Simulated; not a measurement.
SiNH$_{5}$SCl$_{2}$: several calculations on one system

### Relaxation

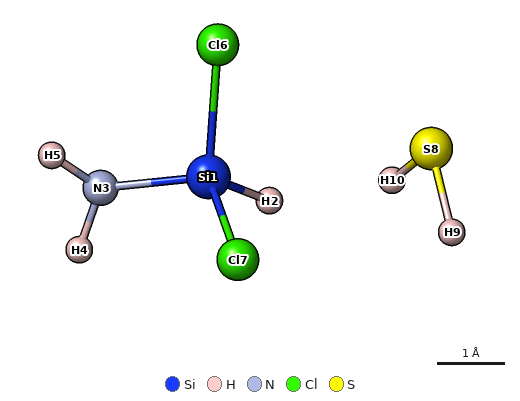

Starting structure of SiNH5SCl2. The picture is a ball-and-stick view, seen face on.

The run was meant to prepare an end point of a later path (reaction) calculation, from a guessed geometry; whether the relaxed structure still is that end point isn't judged here.

Method: RKS PBE-D4/6-31G*.

The input:
```yaml
crystal:
  periodic: [false, false, false]
  atoms:
    - { symbol: Si, position_ang: [0.203832, 0.055238, -0.225479] }
    - { symbol: H, position_ang: [-0.074621, -0.245993, 1.186766] }
    - { symbol: "N", position_ang: [1.915694, 0.121774, -0.434215] }
    - { symbol: H, position_ang: [2.460694, -0.726177, -0.255675] }
    - { symbol: H, position_ang: [2.26853, 0.607852, -1.261814] }
    - { symbol: Cl, position_ang: [-0.450714, 1.926264, -0.800288] }
    - { symbol: Cl, position_ang: [-0.721056, -1.420396, -1.379151] }
    - { symbol: S, position_ang: [-2.887325, 0.132186, 1.125229] }
    - { symbol: H, position_ang: [-3.160753, -1.191758, 0.983607] }
    - { symbol: H, position_ang: [-1.788082, -0.131788, 1.920819] }
basis:
  gaussian: { orbitals: "6-31G*" }
hamiltonian:
  xc: pbe
  dispersion: d4
relax:
  f_tol: 0.03
  max_steps: 50
output:
  orbitals: {}
```

Command:
```bash
dft run input.yaml --threads 2 --pin off --max-ram 3072MiB --backend cpu --events-out ev --progress --plain --runs-dir out
```

### Predict the outcome.

The largest moves after the best rigid fit, 1.87 Å, are those of H9 and H10. Largest moves by element: H 1.87 Å, S 0.91 Å, Cl 0.51 Å, Si 0.26 Å, N 0.25 Å. Near-neighbour distances that change, for instance: S8–H10 1.382 → 1.359 Å, Si1–H2 1.471 → 1.483 Å, Si1–Cl6 2.064 → 2.073 Å, Si1–N3 1.726 → 1.717 Å. Bond angles that change, for instance: Cl6–Si1–Cl7 110.3° → 106.3°, N3–Si1–Cl6 104.2° → 106.8°, Si1–N3–H5 117.3° → 119.8°. Over 39 accepted moves (45 points after the start) the energy falls by 0.261 eV. The largest force component goes from 0.66 to 0.01 eV/Å. The line search rejected the trial steps at points 4, 8, 17, 21, 27, 37 of the run, counted from 0. The forces were under the threshold at step 28 (counted from 0), but the run went on from there.

Final geometry:

```xyz
10

Si    0.4193   -0.0255   -0.1088
H     0.3767   -0.2245    1.3605
N     2.0379    0.2477   -0.6120
H     2.7625   -0.3830   -0.2640
H     2.2286    0.5358   -1.5728
Cl   -0.6750    1.6406   -0.6787
Cl   -0.5305   -1.6784   -0.9780
S    -3.0619   -0.3845    1.8550
H    -2.9765    0.6709    1.0031
H    -2.8149   -1.2720    0.8555
```

The end point in the same view:

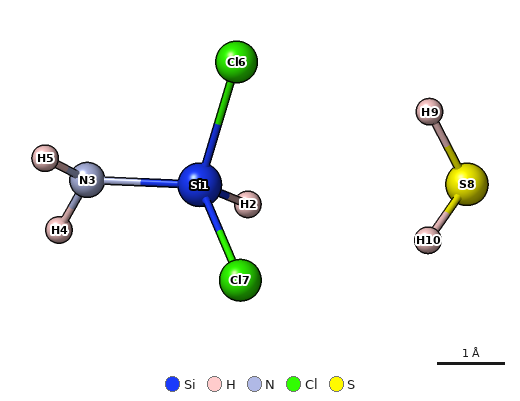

### Relaxation

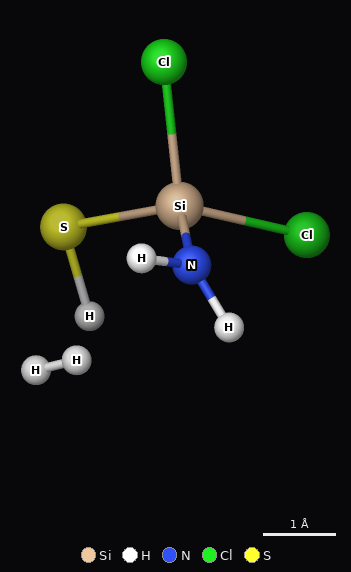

SiNH₅SCl₂, before the relaxation. Style: ball-and-stick. Shown from a free direction.

The run was meant to prepare an end point of a later path (reaction) calculation, from a guessed geometry; whether the relaxed structure still is that end point isn't judged here.

These are results of an electronic-structure code, RKS PBE-D4/6-31G*, not measurements.

The input:
```yaml
crystal:
  periodic: [false, false, false]
  atoms:
    - { symbol: Si, position_ang: [-0.520673, 0.124761, -0.786057] }
    - { symbol: H, position_ang: [0.193257, -0.322059, 1.757165] }
    - { symbol: "N", position_ang: [1.112755, 0.01996, -0.272687] }
    - { symbol: H, position_ang: [1.546992, -0.885387, -0.093827] }
    - { symbol: H, position_ang: [1.549108, 0.78511, 0.244947] }
    - { symbol: Cl, position_ang: [-0.675109, 1.869689, -1.905457] }
    - { symbol: Cl, position_ang: [-0.768442, -1.586123, -1.928535] }
    - { symbol: S, position_ang: [-2.212162, 0.314332, 0.539769] }
    - { symbol: H, position_ang: [-2.141699, -0.942886, 1.054869] }
    - { symbol: H, position_ang: [-0.317827, -0.250198, 2.249613] }
basis:
  gaussian: { orbitals: "6-31G*" }
hamiltonian:
  xc: pbe
  dispersion: d4
relax:
  f_tol: 0.03
  max_steps: 50
```

Run as
```bash
dft run input.yaml --threads 2 --pin off --max-ram 3072MiB --backend cpu --events-out ev --progress --plain --runs-dir out
```

Predict the outcome.

H10 moves most after the best rigid fit: 1.28 Å. By element the largest moves are H 1.28 Å, Cl 0.83 Å, S 0.57 Å, N 0.35 Å, Si 0.24 Å. Near-neighbour distances that change, for instance: H2–H10 0.713 → 0.754 Å, Si1–S8 2.158 → 2.133 Å, Si1–N3 1.715 → 1.722 Å. Bond angles that change, for instance: N3–Si1–S8 124.6° → 109.6°, N3–Si1–Cl6 106.4° → 116.7°, Cl7–Si1–S8 108.5° → 114.6°. The energy falls by 0.467 eV in 21 accepted moves (23 points after the start). Largest force component: 1.4 eV/Å at the start, 0.018 eV/Å at the end. The line search rejected the trial steps at points 11, 14 of the run, counted from 0. The forces were under the threshold at step 13 (counted from 0), but the run went on from there.

Final geometry:

```xyz
10

Si   -0.5735    0.1886   -1.0124
H     0.1894   -1.0910    2.1923
N     0.8797    0.1962   -0.0883
H     1.6924   -0.2972   -0.4632
H     1.1498    1.0673    0.3726
Cl   -0.6527    1.4814   -2.6404
Cl   -0.7150   -1.7412   -1.7553
S    -2.2077    0.7874    0.2210
H    -1.8783   -0.0797    1.2188
H    -0.1180   -1.3845    2.8148
```

After the run, drawn alike:

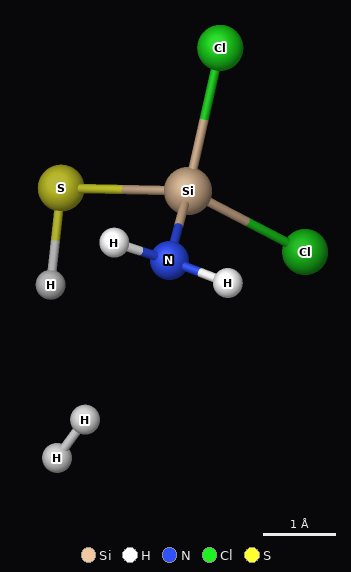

Limits of the set-up: the start holds two separate molecules, 2.3 Å apart at their closest, whose relative position is a soft coordinate.

### Path

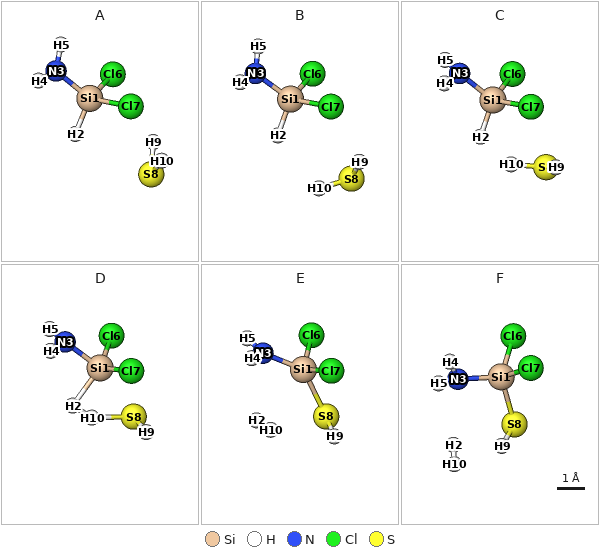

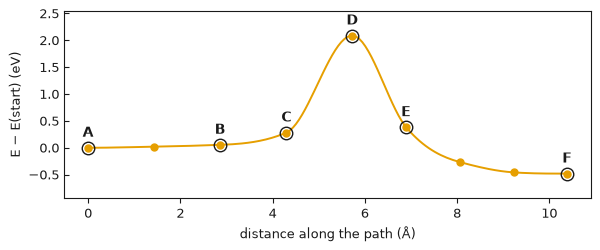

A search for the minimum-energy path of SiNH₅SCl₂, made up at the start of SiNH3Cl2 and H2S by the nudged elastic band. Images are numbered from 0 (start) to 8 (end). Frames A to F are images 0, 2, 3, 4, 5, 8. A ball-and-stick model, seen from a free direction.

Method: RKS PBE-D4/6-31G*. Run with 7 movable images; climbing image; force threshold 0.05 eV/Å; iteration limit 60; starting path through a guess of the saddle point.

### Read off the barrier and say what moves.

The highest point, image 4, lies 2.09 eV above the start and 2.57 eV above the end; the end is at −0.48 eV relative to the start. Breaking: S8–H10 (1.36 → 1.71 at the top → 3.98 Å), Si1–H2 (1.48 → 1.75 at the top → 3.53 Å). Forming: H2–H10 (3.40 → 1.00 at the top → 0.75 Å), Si1–S8 (4.01 → 2.50 at the top → 2.13 Å). The band converged in 28 iterations. The largest component of the band force went from 36 to 0.043 eV/Å. The climbing image converged on the top of the path. Its vibrational analysis gives 2 imaginary modes over 30i cm⁻¹, so it isn't confirmed as a transition state.

Limits of the set-up: the start holds two separate molecules, 3.0 Å apart at their closest, whose relative position is a soft coordinate.

Wall time of the runs: PBE-D4/6-31G* vibrational analysis, 86 s; PBE-D4/6-31G* relaxation (2 runs, 10 atoms), 62 s to 1.9 min each; PBE-D4/6-31G* path search (10 atoms), 7.6 min. They ran on 2 threads of Arm Neoverse V1. Each time covers all that its run computed. The hosts were shared, and the program was a development build.
